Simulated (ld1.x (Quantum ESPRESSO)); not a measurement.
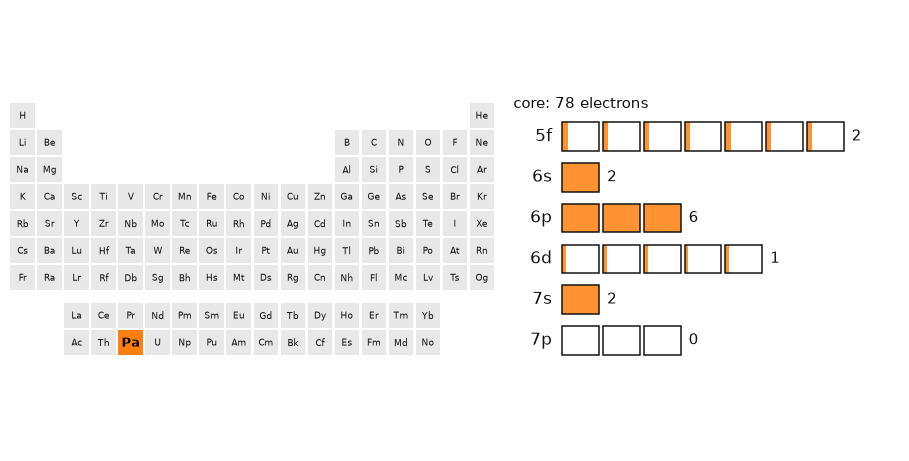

**Figure 1.** Left, the place of protactinium in the periodic table; right, the valence shells of the reference configuration: a box for each of the 2l + 1 orbitals, shaded by the share of the shell that is filled, with the electron count at the right.

**Pa: pseudopotential generation**

System: protactinium (Pa, Z = 91), core [Xe] 4f14 5d10, reference valence 5f2 6s2 6p6 6d1 7s2 7p0, valence charge 13.
Method: RRKJ potential, PBE, non-relativistic, made with ld1.x (Quantum ESPRESSO) 7.5.

### The input
```
 &input
   title='Pa', zed=91., rel=0, dft='PBE', iswitch=3,
   config='[Rn] 5f2 6d1 7s2 7p0',
   nld=4, rlderiv=4.05, eminld=-5.0, emaxld=5.0, deld=0.02
 /
 &inputp
   pseudotype=2, tm=.false., rho0=0.01, lloc=-1, rcloc=1.65,
   nlcc=.true., new_core_ps=.true.,
   file_pseudopw='Pa.UPF', file_wfcaegen='ae.wfc', file_wfcncgen='nc.wfc', file_beta='beta', file_chi='chi'
 /
4
6S  1  0   2.00   0.00  1.90  1.90  0.0
6P  2  1   6.00   0.00  2.50  2.50  0.0
6D  3  2   1.00   0.00  3.75  3.75  0.0
5F  4  3   2.00   0.00  1.40  1.40  0.0
 &test
   configts(1)='5f2 6s2 6p6 6d1 7s2 7p0'
 /
```

Command:
```bash
ld1.x < Pa.in > Pa.out
```

### Output
```
     Program LD1 v.7.5
     --------------------------- All-electron run ----------------------------

     Pa

     atomic number is 91.00
     dft =PBE   lsd =0 sic =0 latt =0  beta=0.20 tr2=1.0E-14
     Exchange-correlation= PBE
                           (   1   4   3   4   0   0   0)
     mesh =1291 r(mesh) = 100.90107 a.u. xmin = -7.00 dx = 0.01250
     1 Ry =  13.60569312 eV

     n l     nl                  e(Ry)          e(Ha)          e(eV)
     1 0     1S 1( 2.00)     -7217.0334     -3608.5167    -98192.7415
     2 0     2S 1( 2.00)     -1248.3218      -624.1609    -16984.2835
     2 1     2P 1( 6.00)     -1207.2007      -603.6004    -16424.8025
     3 0     3S 1( 2.00)      -313.0623      -156.5312     -4259.4296
     3 1     3P 1( 6.00)      -293.0132      -146.5066     -3986.6475
     4 0     4S 1( 2.00)       -78.2287       -39.1144     -1064.3557
     4 1     4P 1( 6.00)       -69.0241       -34.5121      -939.1213
     3 2     3D 1(10.00)      -255.5658      -127.7829     -3477.1502
     5 0     5S 1( 2.00)       -16.9472        -8.4736      -230.5778
     5 1     5P 1( 6.00)       -13.4304        -6.7152      -182.7293
     4 2     4D 1(10.00)       -51.8827       -25.9414      -705.9002
     6 0     6S 1( 2.00)        -2.5641        -1.2820       -34.8863
     5 2     5D 1(10.00)        -7.3195        -3.6597       -99.5868
     4 3     4F 1(14.00)       -28.1911       -14.0955      -383.5593
     6 1     6P 1( 6.00)        -1.5923        -0.7961       -21.6640
     5 3     5F 1( 2.00)        -0.6225        -0.3112        -8.4693
     6 2     6D 1( 1.00)        -0.2759        -0.1379        -3.7537
     7 0     7S 1( 2.00)        -0.2499        -0.1250        -3.4002
     7 1     7P 1( 0.00)        -0.1045        -0.0523        -1.4221

     final scf error:  4.7E-15 reached in  49 iterations

     Etot =  -50022.328567 Ry,  -25011.164283 Ha, -680588.451779 eV

     Ekin =   50012.080164 Ry,   25006.040082 Ha,  680449.015155 eV
     Encl = -118666.389549 Ry,  -59333.194774 Ha,-1614538.480216 eV
     Eh   =   19486.850681 Ry,    9743.425340 Ha,  265132.110297 eV
     Exc  =    -854.869863 Ry,    -427.434931 Ha,  -11631.097015 eV

     normalization and overlap integrals

     s(1S/1S) =  1.000000  <r> =   0.0166  <r2> =    0.0004  r(max) =   0.0110
     s(2S/2S) =  1.000000  <r> =   0.0696  <r2> =    0.0057  r(max) =   0.0594
     s(2P/2P) =  1.000000  <r> =   0.0587  <r2> =    0.0042  r(max) =   0.0463
     s(3S/3S) =  1.000000  <r> =   0.1734  <r2> =    0.0342  r(max) =   0.1615
     s(3P/3P) =  1.000000  <r> =   0.1645  <r2> =    0.0313  r(max) =   0.1517
     s(4S/4S) =  1.000000  <r> =   0.3710  <r2> =    0.1548  r(max) =   0.3549
     s(4P/4P) =  1.000000  <r> =   0.3707  <r2> =    0.1556  r(max) =   0.3505
     s(3D/3D) =  1.000000  <r> =   0.1426  <r2> =    0.0237  r(max) =   0.1181
     s(5S/5S) =  1.000000  <r> =   0.7709  <r2> =    0.6631  r(max) =   0.7328
     s(5P/5P) =  1.000000  <r> =   0.8054  <r2> =    0.7269  r(max) =   0.7514
     s(4D/4D) =  1.000000  <r> =   0.3676  <r2> =    0.1552  r(max) =   0.3376
     s(6S/6S) =  1.000000  <r> =   1.7216  <r2> =    3.3066  r(max) =   1.5709
     s(5D/5D) =  1.000000  <r> =   0.9013  <r2> =    0.9212  r(max) =   0.8099
     s(4F/4F) =  1.000000  <r> =   0.3560  <r2> =    0.1481  r(max) =   0.2870
     s(6P/6P) =  1.000000  <r> =   1.9386  <r2> =    4.2232  r(max) =   1.7361
     s(5F/5F) =  1.000000  <r> =   1.3728  <r2> =    2.2980  r(max) =   1.0399
     s(6D/6D) =  1.000000  <r> =   3.0168  <r2> =   10.7608  r(max) =   2.3144
     s(7S/7S) =  1.000000  <r> =   4.7445  <r2> =   25.3457  r(max) =   4.1129
     s(7P/7P) =  1.000000  <r> =   6.1327  <r2> =   42.7968  r(max) =   5.1507

     ------------------------ End of All-electron run ------------------------

     --------------------- Generating NC pseudopotential ---------------------

      Generating local potential from pseudized AE potential:
      Matching radius rcloc =   1.6500

      Local pseudo, rcloc= 1.631 Estimated cut-off energy=     9.33 Ry

      Computing core charge for nlcc:

       r > 1.24 : true rho core
      Core charge pseudized with two Bessel functions
      Integrated core pseudo-charge :  29.09

      Wfc   6S  rcut= 1.895  Estimated cut-off energy=       13.67 Ry
      Using 4 Bessel functions for this wfc, rho(0) = 0.010
      This function has    0 nodes for 0 < r <    1.895

      Wfc   6P  rcut= 2.495  Estimated cut-off energy=       29.19 Ry
      This function has    0 nodes for 0 < r <    2.495

      Wfc   6D  rcut= 3.722  Estimated cut-off energy=       16.98 Ry
      This function has    0 nodes for 0 < r <    3.722

      Wfc   5F  rcut= 1.404  Estimated cut-off energy=      149.58 Ry
      This function has    0 nodes for 0 < r <    1.404

       Warning: n=2, l=0 expected 1 nodes, found 2
       Setting wfc to zero for this iteration
       (This warning will only be printed once per wavefunction)

     ------------------- End of pseudopotential generation -------------------

     --------------------------- All-electron run ----------------------------

     Pa

     atomic number is 91.00
     dft =PBE   lsd =0 sic =0 latt =0  beta=0.20 tr2=1.0E-14
     Exchange-correlation= PBE
                           (   1   4   3   4   0   0   0)
     mesh =1291 r(mesh) = 100.90107 a.u. xmin = -7.00 dx = 0.01250
     1 Ry =  13.60569312 eV

     n l     nl                  e(Ry)          e(Ha)          e(eV)
     1 0     1S 1( 2.00)     -7217.0334     -3608.5167    -98192.7415
     2 0     2S 1( 2.00)     -1248.3218      -624.1609    -16984.2835
     2 1     2P 1( 6.00)     -1207.2007      -603.6004    -16424.8025
     3 0     3S 1( 2.00)      -313.0623      -156.5312     -4259.4296
     3 1     3P 1( 6.00)      -293.0132      -146.5066     -3986.6475
     4 0     4S 1( 2.00)       -78.2287       -39.1144     -1064.3557
     4 1     4P 1( 6.00)       -69.0241       -34.5121      -939.1213
     3 2     3D 1(10.00)      -255.5658      -127.7829     -3477.1502
     5 0     5S 1( 2.00)       -16.9472        -8.4736      -230.5778
     5 1     5P 1( 6.00)       -13.4304        -6.7152      -182.7293
     4 2     4D 1(10.00)       -51.8827       -25.9414      -705.9002
     6 0     6S 1( 2.00)        -2.5641        -1.2820       -34.8863
     5 2     5D 1(10.00)        -7.3195        -3.6597       -99.5868
     4 3     4F 1(14.00)       -28.1911       -14.0955      -383.5593
     6 1     6P 1( 6.00)        -1.5923        -0.7961       -21.6640
     5 3     5F 1( 2.00)        -0.6225        -0.3112        -8.4693
     6 2     6D 1( 1.00)        -0.2759        -0.1379        -3.7537
     7 0     7S 1( 2.00)        -0.2499        -0.1250        -3.4002
     7 1     7P 1( 0.00)        -0.1045        -0.0523        -1.4221

     final scf error:  4.7E-15 reached in  49 iterations

     Etot =  -50022.328567 Ry,  -25011.164283 Ha, -680588.451779 eV

     Ekin =   50012.080164 Ry,   25006.040082 Ha,  680449.015155 eV
     Encl = -118666.389549 Ry,  -59333.194774 Ha,-1614538.480216 eV
     Eh   =   19486.850681 Ry,    9743.425340 Ha,  265132.110297 eV
     Exc  =    -854.869863 Ry,    -427.434931 Ha,  -11631.097015 eV

     normalization and overlap integrals

     s(1S/1S) =  1.000000  <r> =   0.0166  <r2> =    0.0004  r(max) =   0.0110
     s(2S/2S) =  1.000000  <r> =   0.0696  <r2> =    0.0057  r(max) =   0.0594
     s(2P/2P) =  1.000000  <r> =   0.0587  <r2> =    0.0042  r(max) =   0.0463
     s(3S/3S) =  1.000000  <r> =   0.1734  <r2> =    0.0342  r(max) =   0.1615
     s(3P/3P) =  1.000000  <r> =   0.1645  <r2> =    0.0313  r(max) =   0.1517
     s(4S/4S) =  1.000000  <r> =   0.3710  <r2> =    0.1548  r(max) =   0.3549
     s(4P/4P) =  1.000000  <r> =   0.3707  <r2> =    0.1556  r(max) =   0.3505
     s(3D/3D) =  1.000000  <r> =   0.1426  <r2> =    0.0237  r(max) =   0.1181
     s(5S/5S) =  1.000000  <r> =   0.7709  <r2> =    0.6631  r(max) =   0.7328
     s(5P/5P) =  1.000000  <r> =   0.8054  <r2> =    0.7269  r(max) =   0.7514
     s(4D/4D) =  1.000000  <r> =   0.3676  <r2> =    0.1552  r(max) =   0.3376
     s(6S/6S) =  1.000000  <r> =   1.7216  <r2> =    3.3066  r(max) =   1.5709
     s(5D/5D) =  1.000000  <r> =   0.9013  <r2> =    0.9212  r(max) =   0.8099
     s(4F/4F) =  1.000000  <r> =   0.3560  <r2> =    0.1481  r(max) =   0.2870
     s(6P/6P) =  1.000000  <r> =   1.9386  <r2> =    4.2232  r(max) =   1.7361
     s(5F/5F) =  1.000000  <r> =   1.3728  <r2> =    2.2980  r(max) =   1.0399
     s(6D/6D) =  1.000000  <r> =   3.0168  <r2> =   10.7608  r(max) =   2.3144
     s(7S/7S) =  1.000000  <r> =   4.7445  <r2> =   25.3457  r(max) =   4.1129
     s(7P/7P) =  1.000000  <r> =   6.1327  <r2> =   42.7968  r(max) =   5.1507

     ------------------------ End of All-electron run ------------------------

     Computing logarithmic derivative in   4.03663
     Message from routine compute phi:
     negative determinant

      ld=  -0.102724 f2ae -0.103088 faenor  0.495900

 %%%%%%%%%%%%%%%%%%%%%%%%%%%%%%%%%%%%%%%%%%%%%%%%%%%%%%%%%%%%%%%%%%%%%%%%%%%%%%
     Error in routine run_pseudo (1):
     Errors in PS-KS equation
 %%%%%%%%%%%%%%%%%%%%%%%%%%%%%%%%%%%%%%%%%%%%%%%%%%%%%%%%%%%%%%%%%%%%%%%%%%%%%%

     stopping ...
```

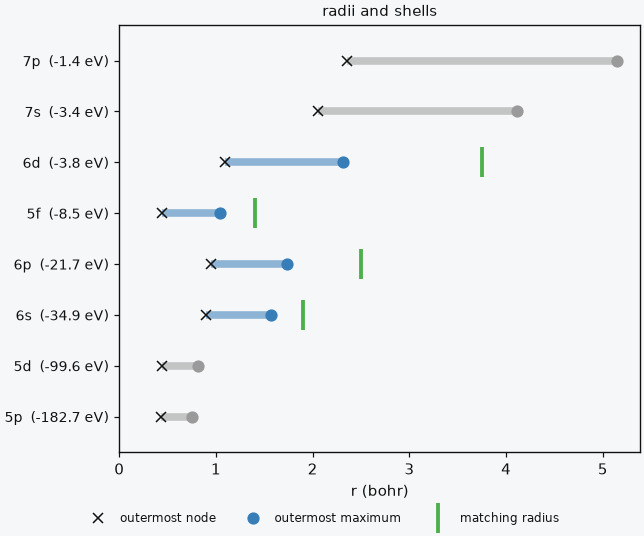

**Figure 2.** Outer shells of the all-electron reference atom: each bar runs from the outermost node (or the nucleus) to the outermost maximum of u(r); the tick is the radius chosen for the pseudo-wave. Shells without a tick have no pseudo-wave of their own. Levels, nodes and maxima are from ld1.x, non-relativistic.

- Radii against the shells: 6s: 1.90 bohr, outside the maximum; 6p: 2.50 bohr, outside the maximum; 5f: 1.40 bohr, outside the maximum; 6d: 3.75 bohr, outside the maximum.

### Outcome

- outcome: ended with an error
- hardware: 1 CPU thread, shared host

### Diagnosis

The generator stopped with the message “run_pseudo: Errors in PS-KS equation”. In words: the pseudo-atom solver did not find the valence states with the expected number of nodes, which is the usual sign of a ghost state.

The run behind this lasted 0.43 s of wall time on one thread (processor not recorded).
